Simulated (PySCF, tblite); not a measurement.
# C2H5N: deprotonation, NMR shifts, electronic excitations

What do calculations give for the deprotonation, NMR shifts, electronic excitations of C2H5N (`C=NC`)?

Computed with tblite 0.8.0 and PySCF 2.14.0 and routines of our own; the level stands in each step. Atoms count from 0.

## Step 1: The system as given

8 atoms, charge 0, multiplicity 1; geometry from: start built from the parent or by distance geometry.

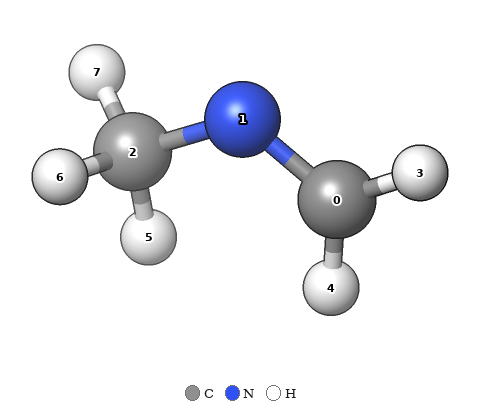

The starting geometry (carbon grey, nitrogen blue, hydrogen white).

## Step 2: Relaxing the molecule with GFN2-xTB

What the job is given:

```
{"job": {"kind": "relax", "xc": "GFN2-xTB", "basis": "xTB"}, "charge": 0, "multiplicity": 1}
C      1.260800    -0.158900     0.325900
N      0.094700    -0.735600     0.232600
C     -0.987400     0.047900    -0.187700
H      2.070900    -0.771300     0.653600
H      1.390100     0.885200     0.091100
H     -0.708500     1.118100    -0.232100
H     -1.214400    -0.285200    -1.231700
H     -1.888100    -0.081400     0.454600
```

The run is started by

```
> OMP_NUM_THREADS=1 python redox_run.py task.json out
```

This one command runs all jobs of the session in turn.

The log of the run:

```text
step      E/eV     max force
  0    -264.07207    3.682
  1    -264.11242    4.189
  2    -264.20893    0.560
  3    -264.21742    0.338
  4    -264.22946    0.328
  5    -264.23216    0.247
  6    -264.23569    0.161
  7    -264.23768    0.203
  8    -264.24026    0.173
  9    -264.24216    0.134
 10    -264.24399    0.145
 11    -264.24556    0.158
 12    -264.24692    0.118
 13    -264.24775    0.088
 14    -264.24813    0.062
 15    -264.24835    0.039
 16    -264.24856    0.048
 17    -264.24874    0.045
 18    -264.24888    0.044
 19    -264.24904    0.044
 20    -264.24931    0.076
 21    -264.24981    0.109
 22    -264.25061    0.118
 23    -264.25148    0.087
 24    -264.25206    0.075
 25    -264.25249    0.060
 26    -264.25275    0.048
 27    -264.25290    0.038
 28    -264.25298    0.029
 29    -264.25303    0.025
 30    -264.25307    0.021
 31    -264.25310    0.014
 32    -264.25312    0.013
 33    -264.25315    0.012
 34    -264.25317    0.014
 35    -264.25319    0.013
 36    -264.25320    0.009
```

The steps of the relaxation: (not every step is listed)

```
step  energy from step 0 (eV)  largest force (eV/Å)
   0                   0.0000                3.6823
   1                  -0.0403                4.1891
   2                  -0.1369                0.5601
   3                  -0.1454                0.3382
   4                  -0.1574                0.3282
   5                  -0.1601                0.2469
   6                  -0.1636                0.1613
   7                  -0.1656                0.2033
   8                  -0.1682                0.1735
  10                  -0.1719                0.1446
  12                  -0.1748                0.1183
  14                  -0.1761                0.0617
  16                  -0.1765                0.0480
  18                  -0.1768                0.0445
  20                  -0.1772                0.0756
  22                  -0.1785                0.1184
  24                  -0.1800                0.0748
  26                  -0.1807                0.0477
  28                  -0.1809                0.0291
  30                  -0.1810                0.0210
  31                  -0.1810                0.0140
  32                  -0.1811                0.0126
  33                  -0.1811                0.0122
  34                  -0.1811                0.0144
  35                  -0.1811                0.0135
  36                  -0.1811                0.0092
```

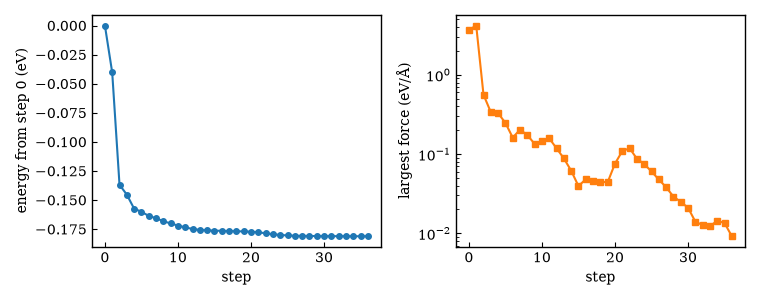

Energy and force, step by step.

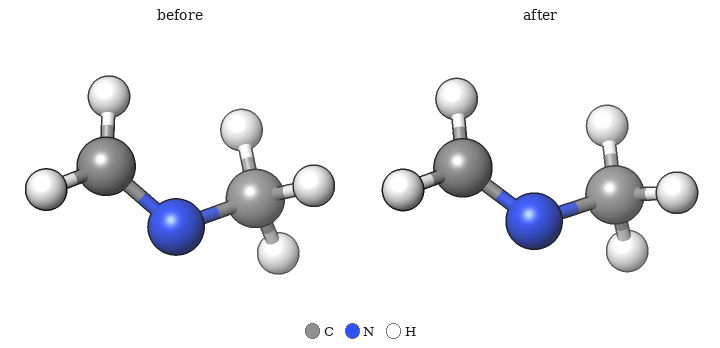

Before and after, at one scale.

Distances of close pairs at the start and the end, largest changes first:

```
 bond  before (Å)  after (Å)  change (Å)
C0–N1       1.304      1.250      -0.055
C2–H6       1.119      1.091      -0.028
N1–C2       1.401      1.428      +0.027
C2–H7       1.114      1.091      -0.023
C0–H4       1.078      1.098      +0.020
C0–H3       1.067      1.080      +0.013
C2–H5       1.107      1.099      -0.008
```

The final coordinates are the input of the step that follows.

## Step 3: Harmonic vibrations with GFN2-xTB

What the job is given:

```
{"job": {"kind": "ir", "xc": "GFN2-xTB", "basis": "xTB"}, "charge": 0, "multiplicity": 1}
C      1.247900    -0.174032     0.349839
N      0.138212    -0.714359     0.154500
C     -0.988749     0.066948    -0.243070
H      2.078642    -0.795607     0.649370
H      1.443705     0.900197     0.238443
H     -0.771831     1.139460    -0.346875
H     -1.352705    -0.327171    -1.192679
H     -1.777059    -0.076611     0.496822
```

The log of the run:

```text
mode    cm-1     km/mol
  1     201.9     11.32
  2     451.4      7.93
  3     668.8      0.79
  4     985.7      9.05
  5    1012.3     21.56
  6    1064.6      2.88
  7    1095.3      0.05
  8    1206.1     19.40
  9    1388.2      0.03
 10    1421.6      6.04
 11    1456.2      3.08
 12    1471.4     13.49
 13    1763.2     26.46
 14    2852.2     96.61
 15    2882.4    105.37
 16    2989.9     18.32
 17    3005.4     18.44
 18    3077.9     30.64
ZPE 173.426  H(298)-E 186.278  G(298)-E 108.338 kJ/mol  S 261.41 J/(mol K)
```

Hardware: 1 thread of Arm Neoverse V1, shared host.

The strongest bands and the atoms that carry them (share of the mass-weighted mode):

```
cm⁻¹  km/mol                               atoms
1012    21.6  C2 43 %, N1 19 %, H3 12 %, C0 12 %
1206    19.4  N1 28 %, H5 14 %, H4 13 %, H3 13 %
1763    26.5                    C0 48 %, N1 48 %
2852    96.6                             H4 91 %
2882   105.4                             H5 91 %
2990    18.3                    H6 47 %, H7 45 %
3005    18.4                    H7 49 %, H6 47 %
3078    30.6                             H3 93 %
```

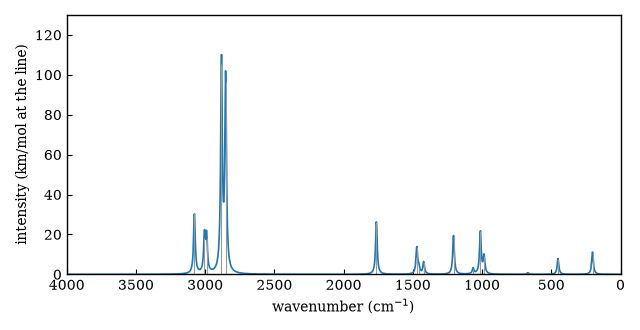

The infrared spectrum from these modes, unscaled. Lines are broadened to a width of 14 cm⁻¹ (Lorentzian).

## Step 4: Optimising the geometry at PBE0-D3(BJ)/ma-def2-SVP

The job, as its differences from that of step 3:

```diff
@@ -1,2 +1,2 @@
-{"job": {"kind": "ir", "xc": "GFN2-xTB", "basis": "xTB"}, "charge": 0, "multiplicity": 1}
+{"job": {"xc": "PBE0", "basis": "ma-def2-SVP", "d3": "d3bj", "grid": 1, "kind": "geom"}, "charge": 0, "multiplicity": 1}
 C      1.247900    -0.174032     0.349839
```

The log of the run:

```text
step   0  E = -133.68338066  max force = 0.012268
step   1  E = -133.68447712  max force = 0.001902
step   2  E = -133.68448613  max force = 0.000097
optimisation converged
```

It took 4.1 s on 1 thread of Arm Neoverse V1, shared host.

The steps of the relaxation:

```
step  energy from step 0 (eV)  largest force component (eV/Å)
   0                   0.0000                          0.6308
   1                  -0.0298                          0.0978
   2                  -0.0301                          0.0050
```

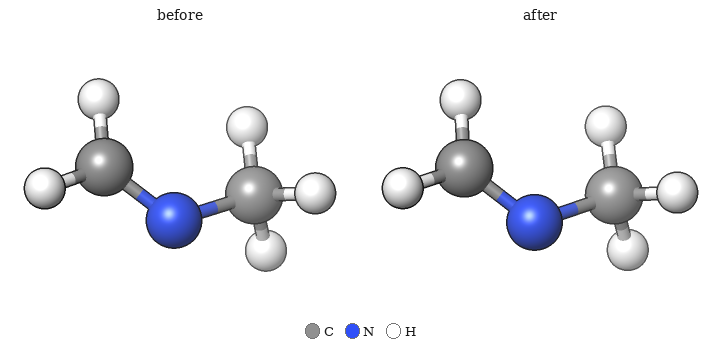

The geometry before (left) and after (right).

Distances of close pairs at the start and the end, largest changes first:

```
 bond  before (Å)  after (Å)  change (Å)
C0–H3       1.080      1.099      +0.019
C0–N1       1.250      1.262      +0.012
C0–H4       1.098      1.110      +0.012
C2–H7       1.091      1.102      +0.011
C2–H6       1.091      1.102      +0.011
C2–H5       1.099      1.109      +0.010
N1–C2       1.428      1.435      +0.008
```

The end geometry stands in the next job.

```
                         at the end point                  value
  point group (found at 0.08 Å tolerance)                     Cs
rotational constants (GHz, main isotopes)  54.133, 10.656, 9.423
                        dipole moment (D)                   1.63
```

## Step 5: Harmonic vibrations (C2H5N): PBE0-D3(BJ)/ma-def2-SVP

What the job is given:

```
{"job": {"xc": "PBE0", "basis": "ma-def2-SVP", "d3": "d3bj", "grid": 2, "kind": "hessian"}, "charge": 0, "multiplicity": 1}
C      1.250480    -0.189447     0.354629
N      0.134584    -0.744715     0.156549
C     -0.981450     0.064829    -0.242549
H      2.113053    -0.797985     0.660678
H      1.416809     0.901348     0.235419
H     -0.743798     1.143237    -0.343461
H     -1.373846    -0.305088    -1.203271
H     -1.796488    -0.053423     0.489284
```

The log of the run:

```text
coarse grid: 6336 points
cycle   1  E = -133.6516874460  dE =  1.403e-01  |g| = 2.417e-01  |ddm| = 2.687e+00
cycle   2  E = -133.6308751803  dE =  2.081e-02  |g| = 3.929e-01  |ddm| = 7.019e-01
cycle   3  E = -133.6676827416  dE = -3.681e-02  |g| = 6.015e-02  |ddm| = 3.874e-01
cycle   4  E = -133.6684337792  dE = -7.510e-04  |g| = 1.857e-02  |ddm| = 5.984e-02
cycle   5  E = -133.6685162680  dE = -8.249e-05  |g| = 2.780e-03  |ddm| = 1.841e-02
cycle   6  E = -133.6685181105  dE = -1.842e-06  |g| = 4.379e-04  |ddm| = 3.992e-03
final grid: 60272 points
cycle   7  E = -133.6844885207  dE = -9.941e-06  |g| = 5.064e-03  |ddm| = 1.498e-02
cycle   8  E = -133.6844860091  dE =  2.512e-06  |g| = 6.046e-03  |ddm| = 1.035e-02
cycle   9  E = -133.6844950540  dE = -9.045e-06  |g| = 1.471e-03  |ddm| = 6.046e-03
cycle  10  E = -133.6844955510  dE = -4.970e-07  |g| = 8.930e-05  |ddm| = 1.188e-03
cycle  11  E = -133.6844955524  dE = -1.475e-09  |g| = 2.755e-05  |ddm| = 9.411e-05
cycle  12  E = -133.6844955526  dE = -1.679e-10  |g| = 9.836e-06  |ddm| = 3.376e-05
cycle  13  E = -133.6844955526  dE = -2.308e-11  |g| = 1.002e-06  |ddm| = 9.240e-06
converged SCF energy = -133.6844955526

mode    cm-1
  1     221.0
  2     463.3
  3     695.8
  4    1015.8
  5    1061.7
  6    1117.4
  7    1132.7
  8    1231.7
  9    1415.2
 10    1449.4
 11    1455.0
 12    1486.7
 13    1792.0
 14    2993.3
 15    3009.2
 16    3111.2
 17    3138.4
 18    3171.3
ZPE 179.207  H(298)-E 191.866  G(298)-E 114.230 kJ/mol  S 260.39 J/(mol K)
```

Run time: 41 s. Hardware: 1 thread of Arm Neoverse V1, shared host; peak memory 1.1 GiB.

Zero-point energy 179.21 kJ/mol (xTB gave 173.43).

## Step 6: Single point (C2H5N): wB97X-D3(BJ)/ma-def2-TZVP

Geometry: PBE0-D3(BJ)/ma-def2-SVP.

The job, as its differences from that of step 5:

```diff
@@ -1,2 +1,2 @@
-{"job": {"xc": "PBE0", "basis": "ma-def2-SVP", "d3": "d3bj", "grid": 2, "kind": "hessian"}, "charge": 0, "multiplicity": 1}
+{"job": {"kind": "sp", "xc": "wB97X", "basis": "ma-def2-TZVP", "d3": "d3bj", "grid": 2}, "charge": 0, "multiplicity": 1}
 C      1.250480    -0.189447     0.354629
```

The log of the run:

```text
coarse grid: 6336 points
cycle   1  E = -134.0372641370  dE =  2.170e-01  |g| = 2.854e-01  |ddm| = 1.850e+00
cycle   2  E = -134.0403040762  dE = -3.040e-03  |g| = 3.140e-01  |ddm| = 4.041e-01
cycle   3  E = -134.0595263807  dE = -1.922e-02  |g| = 3.047e-02  |ddm| = 1.875e-01
cycle   4  E = -134.0598140821  dE = -2.877e-04  |g| = 9.430e-03  |ddm| = 3.618e-02
cycle   5  E = -134.0598456598  dE = -3.158e-05  |g| = 3.151e-03  |ddm| = 1.402e-02
cycle   6  E = -134.0598492388  dE = -3.579e-06  |g| = 1.107e-03  |ddm| = 4.345e-03
final grid: 60272 points
cycle   7  E = -134.0496314438  dE = -2.230e-05  |g| = 1.698e-03  |ddm| = 2.058e-02
cycle   8  E = -134.0496320214  dE = -5.776e-07  |g| = 9.331e-04  |ddm| = 2.449e-03
cycle   9  E = -134.0496322001  dE = -1.787e-07  |g| = 2.489e-04  |ddm| = 6.981e-04
cycle  10  E = -134.0496322136  dE = -1.343e-08  |g| = 1.606e-04  |ddm| = 2.998e-04
cycle  11  E = -134.0496322191  dE = -5.557e-09  |g| = 1.826e-05  |ddm| = 1.491e-04
converged SCF energy = -134.0496322191
```

Wall time 2.7 s (1 thread of Arm Neoverse V1, shared host); peak memory 0.54 GiB.

## Step 7: Optimising the geometry with GFN2-xTB

This step treats C2H4N−, `C=N[CH2-]`.

What the job is given:

```
{"job": {"kind": "relax", "xc": "GFN2-xTB", "basis": "xTB"}, "charge": -1, "multiplicity": 1}
C      1.266700    -0.195600     0.349300
N      0.123900    -0.736100     0.133500
C     -0.964000     0.057200    -0.239400
H      2.110600    -0.783400     0.640100
H      1.413600     0.897500     0.246800
H     -1.384800    -0.306800    -1.212000
H     -1.796100    -0.047600     0.478300
```

The log of the run:

```text
step      E/eV     max force
  0    -252.10511    3.257
  1    -252.31120    1.556
  2    -252.36605    0.799
  3    -252.39074    0.973
  4    -252.40467    0.622
  5    -252.41950    0.317
  6    -252.42362    0.215
  7    -252.42805    0.228
  8    -252.43360    0.296
  9    -252.45252    0.682
 10    -252.51656    1.956
 11    -252.53920    2.265
 12    -252.68331    2.192
 13    -252.91577    1.859
 14    -253.10684    2.492
 15    -253.23914    2.727
 16    -253.35851    0.996
 17    -253.50797    1.290
 18    -253.64772    1.686
 19    -253.77081    1.379
 20    -253.83370    1.030
 21    -253.93410    0.915
 22    -253.97074    0.871
 23    -254.00102    0.673
 24    -254.01771    0.458
 25    -254.02416    0.375
 26    -254.02871    0.266
 27    -254.03237    0.215
 28    -254.03740    0.259
 29    -254.04242    0.256
 30    -254.04498    0.139
 31    -254.04564    0.107
 32    -254.04604    0.076
 33    -254.04645    0.061
 34    -254.04667    0.036
 35    -254.04674    0.025
 36    -254.04680    0.026
 37    -254.04687    0.041
 38    -254.04698    0.052
 39    -254.04712    0.049
 40    -254.04723    0.024
 41    -254.04729    0.022
 42    -254.04734    0.024
 43    -254.04737    0.015
 44    -254.04738    0.009
```

Hardware: 1 thread of Arm Neoverse V1, shared host.

The steps of the relaxation: (not every step is listed)

```
step  energy from step 0 (eV)  largest force (eV/Å)
   0                   0.0000                3.2573
   1                  -0.2061                1.5561
   2                  -0.2609                0.7989
   3                  -0.2856                0.9734
   4                  -0.2996                0.6222
   5                  -0.3144                0.3169
   6                  -0.3185                0.2148
   7                  -0.3229                0.2281
   8                  -0.3285                0.2965
  11                  -0.4341                2.2648
  14                  -1.0017                2.4922
  17                  -1.4029                1.2898
  20                  -1.7286                1.0298
  23                  -1.8959                0.6729
  26                  -1.9236                0.2657
  29                  -1.9373                0.2557
  32                  -1.9409                0.0760
  35                  -1.9416                0.0254
  38                  -1.9419                0.0521
  39                  -1.9420                0.0494
  40                  -1.9421                0.0244
  41                  -1.9422                0.0222
  42                  -1.9422                0.0239
  43                  -1.9423                0.0149
  44                  -1.9423                0.0094
```

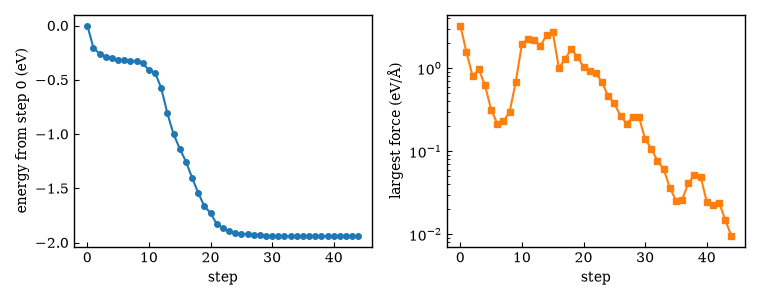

Energy and largest force along the relaxation.

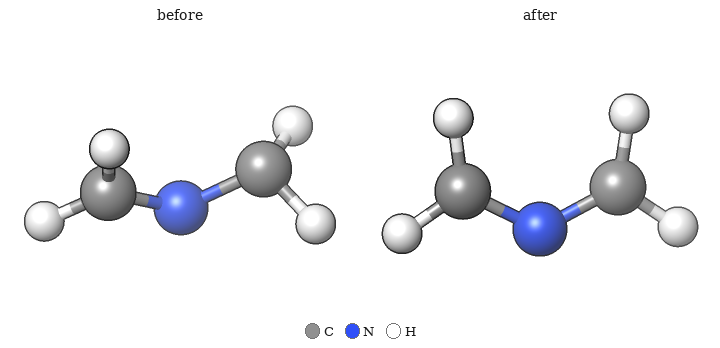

The geometry before (left) and after (right).

Close pairs (by a distance rule), those that changed most:

```
 bond  before (Å)  after (Å)  change (Å)
N1–C2       1.397      1.304      -0.093
C2–H5       1.120      1.087      -0.034
C0–N1       1.282      1.304      +0.022
C0–H3       1.069      1.087      +0.018
C0–H4       1.108      1.105      -0.003
C2–H6       1.104      1.105      +0.001
```

The end geometry stands in the next job.

## Step 8: Vibrational analysis with GFN2-xTB

What the job is given:

```
{"job": {"kind": "ir", "xc": "GFN2-xTB", "basis": "xTB"}, "charge": -1, "multiplicity": 1}
C      1.227856    -0.170642     0.369690
N      0.235096    -0.686297    -0.300989
C     -0.989118    -0.236139    -0.309246
H      2.200064    -0.652201     0.306490
H      1.161875     0.718289     1.022499
H     -1.722690    -0.742190    -0.931475
H     -1.343274     0.654508     0.239616
```

The log of the run:

```text
mode    cm-1     km/mol
  1     143.1      0.10
  2     324.3     45.18
  3     414.6      0.23
  4     689.6      3.01
  5     757.8      0.02
  6    1038.2     13.34
  7    1129.9     10.92
  8    1263.9     53.83
  9    1442.0    109.94
 10    1492.2     46.93
 11    1623.1    232.37
 12    2671.5     72.33
 13    2727.0    838.78
 14    2926.1    467.62
 15    2948.9     72.47
ZPE 129.150  H(298)-E 143.348  G(298)-E 65.194 kJ/mol  S 262.13 J/(mol K)
```

Which atoms move in the most intense modes:

```
cm⁻¹  km/mol                               atoms
1264    53.8  N1 36 %, C0 16 %, C2 16 %, H4 15 %
1442   109.9  H3 24 %, H5 24 %, H4 23 %, H6 23 %
1492    46.9  H5 20 %, H3 20 %, H6 15 %, H4 15 %
1623   232.4           N1 59 %, C0 20 %, C2 20 %
2672    72.3                    H4 49 %, H6 43 %
2727   838.8                    H6 48 %, H4 43 %
2926   467.6                    H5 49 %, H3 44 %
2949    72.5                    H3 48 %, H5 43 %
```

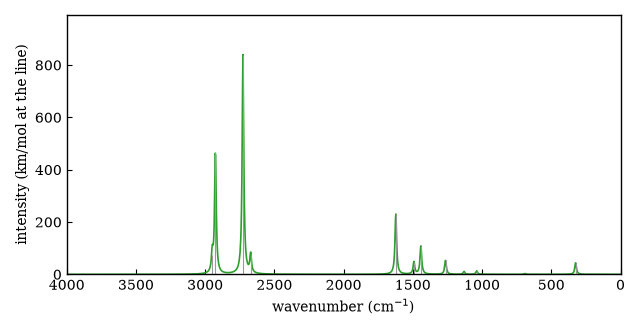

The infrared spectrum from these modes, unscaled. Lines are broadened to a width of 14 cm⁻¹ (Lorentzian).

## Step 9: Geometry optimisation at PBE0-D3(BJ)/ma-def2-SVP

This step treats C₂H₄N−, `C=N[CH2-]`.

The job, as its differences from that of step 8:

```diff
@@ -1,2 +1,2 @@
-{"job": {"kind": "ir", "xc": "GFN2-xTB", "basis": "xTB"}, "charge": -1, "multiplicity": 1}
+{"job": {"xc": "PBE0", "basis": "ma-def2-SVP", "d3": "d3bj", "grid": 1, "kind": "geom"}, "charge": -1, "multiplicity": 1}
 C      1.227856    -0.170642     0.369690
```

The log of the run:

```text
step   0  E = -133.05848233  max force = 0.016698
step   1  E = -133.05982014  max force = 0.000961
step   2  E = -133.05982471  max force = 0.000151
optimisation converged
```

Wall time 3.2 s (1 thread of Arm Neoverse V1, shared host).

Relaxation path:

```
step  energy from step 0 (eV)  largest force component (eV/Å)
   0                   0.0000                          0.8586
   1                  -0.0364                          0.0494
   2                  -0.0365                          0.0078
```

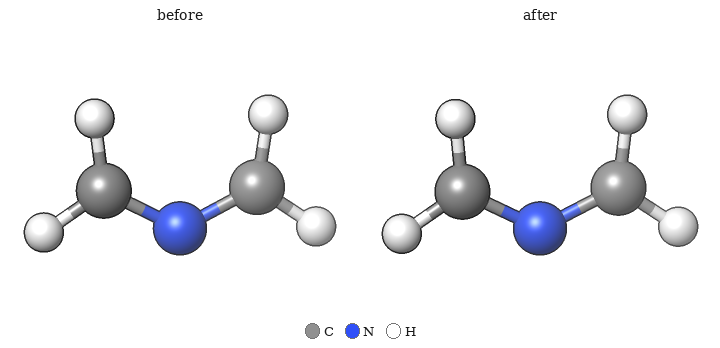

The geometry before (left) and after (right).

Distances of close pairs at the start and the end, largest changes first:

```
 bond  before (Å)  after (Å)  change (Å)
C0–N1       1.304      1.318      +0.014
N1–C2       1.304      1.318      +0.013
C0–H3       1.087      1.097      +0.011
C2–H5       1.087      1.097      +0.011
C2–H6       1.105      1.111      +0.007
C0–H4       1.105      1.111      +0.006
```

The end geometry stands in the next job.

```
                         at the end point                  value
  point group (found at 0.08 Å tolerance)                    C2v
rotational constants (GHz, main isotopes)  74.479, 11.070, 9.637
```

## Step 10: Harmonic vibrations (C2H4N−, C=N[CH2-], multiplicity 1): PBE0-D3(BJ)/ma-def2-SVP

What the job is given:

```
{"job": {"xc": "PBE0", "basis": "ma-def2-SVP", "d3": "d3bj", "grid": 2, "kind": "hessian"}, "charge": -1, "multiplicity": 1}
C      1.248435    -0.177084     0.373025
N      0.231611    -0.683156    -0.295300
C     -1.007446    -0.235377    -0.320708
H      2.234653    -0.653568     0.303570
H      1.152439     0.725387     1.014027
H     -1.760412    -0.755912    -0.926174
H     -1.330224     0.662308     0.249001
```

The log of the run:

```text
coarse grid: 5720 points
cycle   1  E = -132.9716673955  dE =  2.039e-01  |g| = 4.304e-01  |ddm| = 2.705e+00
cycle   2  E = -132.8921360837  dE =  7.953e-02  |g| = 7.092e-01  |ddm| = 2.239e+00
cycle   3  E = -133.0417429642  dE = -1.496e-01  |g| = 8.855e-02  |ddm| = 1.523e+00
cycle   4  E = -133.0431895769  dE = -1.447e-03  |g| = 3.581e-02  |ddm| = 9.116e-02
cycle   5  E = -133.0434653323  dE = -2.758e-04  |g| = 3.519e-03  |ddm| = 3.999e-02
cycle   6  E = -133.0434683446  dE = -3.012e-06  |g| = 5.600e-04  |ddm| = 5.891e-03
final grid: 54896 points
cycle   7  E = -133.0598223568  dE = -7.973e-06  |g| = 4.968e-03  |ddm| = 2.490e-02
cycle   8  E = -133.0598150654  dE =  7.291e-06  |g| = 7.217e-03  |ddm| = 1.646e-02
cycle   9  E = -133.0598293746  dE = -1.431e-05  |g| = 8.989e-04  |ddm| = 9.454e-03
cycle  10  E = -133.0598295562  dE = -1.816e-07  |g| = 1.008e-04  |ddm| = 8.701e-04
cycle  11  E = -133.0598295585  dE = -2.271e-09  |g| = 1.537e-05  |ddm| = 2.530e-04
cycle  12  E = -133.0598295586  dE = -7.515e-11  |g| = 4.846e-06  |ddm| = 7.613e-05
converged SCF energy = -133.0598295586

mode    cm-1
  1     427.6
  2     444.7
  3     477.8
  4     588.3
  5     737.7
  6    1092.5
  7    1153.4
  8    1229.4
  9    1435.9
 10    1494.7
 11    1536.9
 12    2963.2
 13    2985.7
 14    3144.4
 15    3148.4
ZPE 136.737  H(298)-E 149.631  G(298)-E 74.363 kJ/mol  S 252.45 J/(mol K)
```

Run time: 30 s. Hardware: 1 thread of Arm Neoverse V1, shared host; peak memory 1.1 GiB.

Zero-point energy 136.74 kJ/mol (xTB gave 129.15).

(Continued in part 2 of 4.)
